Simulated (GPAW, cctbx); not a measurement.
# Where the spherical-atom model fails for AlN

AlN in the cubic space group Fm3̄m; a = 4.079 Å. X-ray intensities were simulated from a PBE density from GPAW (a 550 eV cutoff and 8 × 8 × 8 k-points), with known thermal motion and noise (60,000 counts for the strongest reflection, and 1 % on top), and then refined in cctbx with spherical atoms, as is usual. The goodness of fit tells how far the misfit exceeds the noise, for three ranges of the data; d is the spacing of the reflecting planes.

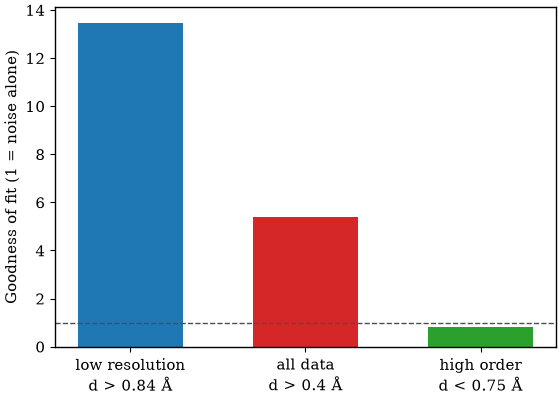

With the low-resolution data alone the goodness of fit is 13.4, with the high-order data 0.8. Electrons moved by bonding scatter mostly to low angles, and spherical atoms can't follow them there. In all three fits the displacement parameters stay within 5 % or three standard uncertainties of the true ones.

This is not the usual form of AlN, which has the space group P6₃mc.

Run times and hardware (AlN), on shared hosts:

| program | run | level | atoms | k-mesh | cutoff | hardware | runs | wall time |
| --- | --- | --- | --- | --- | --- | --- | --- | --- |
| GPAW | SCF and density | PBE | 2 | 8×8×8 | 550 eV | 4 MPI ranks of Arm Neoverse V1 | 1 | 4.2 s |
| cctbx | simulated reflections | – | – | – | – | 1 thread of Arm Neoverse V1 | 1 | 0.26 s |
| cctbx | refinement | – | – | – | – | 1 thread of Arm Neoverse V1 | 3 | 0.37 to 0.39 s each |

Each time is that of one step. Some steps read the files of earlier runs, which need not all be listed here.
